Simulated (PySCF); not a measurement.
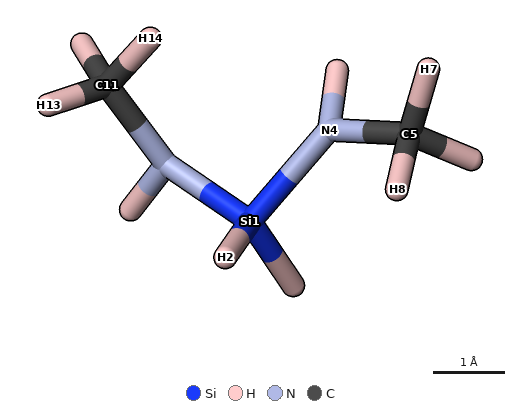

This is the input geometry for a relaxation of C2H10N2Si. The picture is a stick view, seen at a tilt.

The start comes from GFN2-xTB. Its atoms were then displaced at random by about 0.03 Å.

All numbers below come from PBE0-D3(BJ)/def2-SVP geometry optimisation, gas phase (PySCF).

```xyz
15

Si    1.0612   -0.2934    0.0153
H     1.4203   -0.1429    1.3982
H     2.1090   -0.2463   -0.9140
N    -0.0264    1.0776   -0.1819
C     0.1905    2.4220    0.0981
H    -0.7821    1.0178   -0.9533
H    -0.6821    3.0034    0.3394
H     0.8802    2.4824    0.9976
H     0.7307    2.9563   -0.6284
N     0.1053   -1.6198   -0.4434
C    -1.1611   -2.0155    0.1623
H     0.6783   -2.4145   -0.7153
H    -1.0747   -2.5803    1.0110
H    -1.7373   -1.1029    0.4304
H    -1.7445   -2.6199   -0.5720
```

Predict the outcome.

H6 moves most after the best rigid fit: 0.49 Å. Largest moves by element: H 0.49 Å, N 0.29 Å, Si 0.13 Å, C 0.11 Å. Some distances before and after: Si1–H3 1.401 → 1.501 Å, C11–H13 1.023 → 1.107 Å, N4–H6 1.082 → 1.014 Å, Si1–H2 1.437 → 1.503 Å. Bond angles that change, for instance: H2–Si1–H3 116.6° → 107.5°, H3–Si1–N4 111.2° → 117.9°, Si1–N10–H12 111.4° → 117.9°. Among other motions, groups turn about Si1–N4 by about 25°. After 12 geometry steps the energy has fallen by 75.7 kJ/mol.

History of the run:

```tsv
step	E − E(0), kJ/mol
0	0.00
1	-66.81
2	-68.02
3	-72.78
4	-73.68
5	-74.56
6	-75.13
7	-75.40
8	-75.53
9	-75.58
10	-75.63
11	-75.66
12	-75.67
```

Final geometry:

```xyz
15

Si    1.0602   -0.2627   -0.1125
H     1.5508    0.0110    1.2812
H     2.2645   -0.4912   -0.9796
N     0.0661    1.1065   -0.4555
C     0.1204    2.3955    0.1851
H    -0.4620    1.0926   -1.3216
H    -0.8884    2.7990    0.3828
H     0.6244    2.3032    1.1598
H     0.6749    3.1597   -0.3927
N     0.1220   -1.6868   -0.3638
C    -1.1605   -1.9586    0.2354
H     0.5820   -2.4922   -0.7712
H    -1.1070   -2.5973    1.1384
H    -1.6293   -1.0081    0.5332
H    -1.8510   -2.4467   -0.4748
```

The end point in the same view:

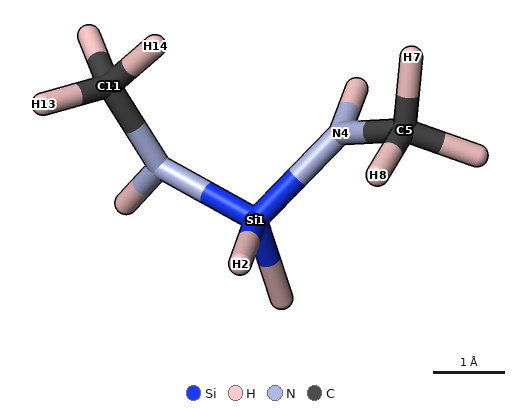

The PBE0-D3(BJ)/def2-SVP geometry optimisation behind this (15 atoms in its input) needed 2 min on one thread of Arm Neoverse N1, with a peak memory of 0.5 GiB. The host was shared with other jobs, which can slow a run.
